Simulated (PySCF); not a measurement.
System: C5H5N2 (doublet).

Input

```
{"job": {"kind": "epr", "basis": "pcH-1"}, "charge": 0, "multiplicity": 2}
C     -1.937006     0.531440    -0.381797
C     -1.035140    -0.035797     0.404771
N      0.323522    -0.131996     0.143405
C      1.034518     0.324682    -0.958798
C      2.317374    -0.027226    -0.708011
N      2.446437    -0.661291     0.457472
C      1.245294    -0.720129     0.962546
H     -2.971641     0.558900    -0.095166
H     -1.684988     0.982622    -1.324488
H     -1.310883    -0.484530     1.350680
H      0.579313     0.833524    -1.779387
H      0.994399    -1.170885     1.902747
```

Command:

```sh
OMP_NUM_THREADS=1 python probes_run.py task.json out
```

Geometry: GFN2-xTB.

Theory: UKS B3LYP, pcH-1 on C H N, non-relativistic, mean-field spin-orbit, GIAO (PySCF).

What will maps of the electron density, electron localisation function and spin density show?

C–N (1.30 Å): ρ is about 2.6 e/Å³ halfway; the ELF peaks at about 0.90 between the atoms; localised, covalent bonding.
C–C (1.32 Å): the density is about 2.3 e/Å³ at the midpoint; the ELF peaks at about 0.95 between the atoms; a multiple bond.
C–H (1.07 Å): ρ is about 2.1 e/Å³ halfway; the ELF climbs to about 1 towards the hydrogen, as it does in any bond to H (an ordinary covalent bond to hydrogen).
C–N (1.37 Å): the density is about 2.3 e/Å³ at the midpoint; the ELF peaks at about 0.90 between the atoms: a covalent bond.
The unpaired spin (1 electron) lies mostly on C5 (about 0.8) and N6 (about 0.1), in electrons by Hirshfeld's partition.

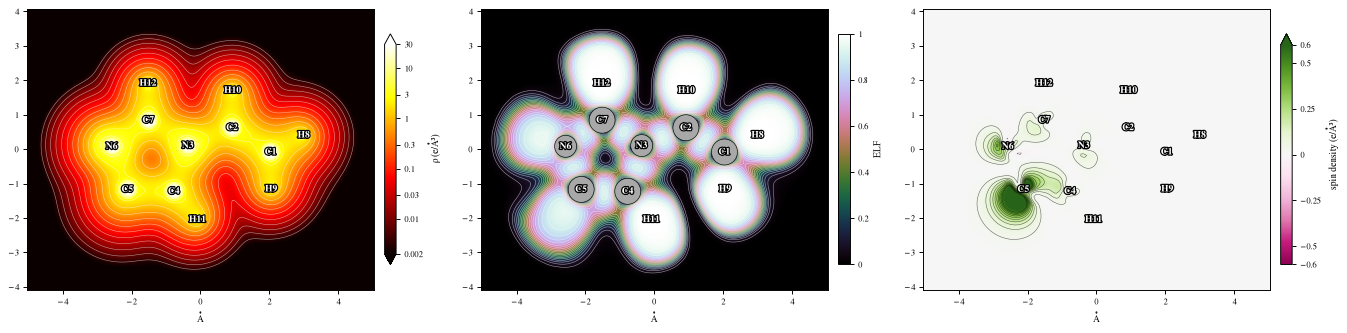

Computed electron density, electron localisation function and spin density on the molecular plane, in this order. Grey discs cover the atomic cores in the ELF map. 

Timing: the PySCF run behind this (12 atoms in its input) needed 36 s of wall time on one thread of Arm Neoverse V2, with a peak memory of 0.82 GiB. The host was shared, so the time is rough.
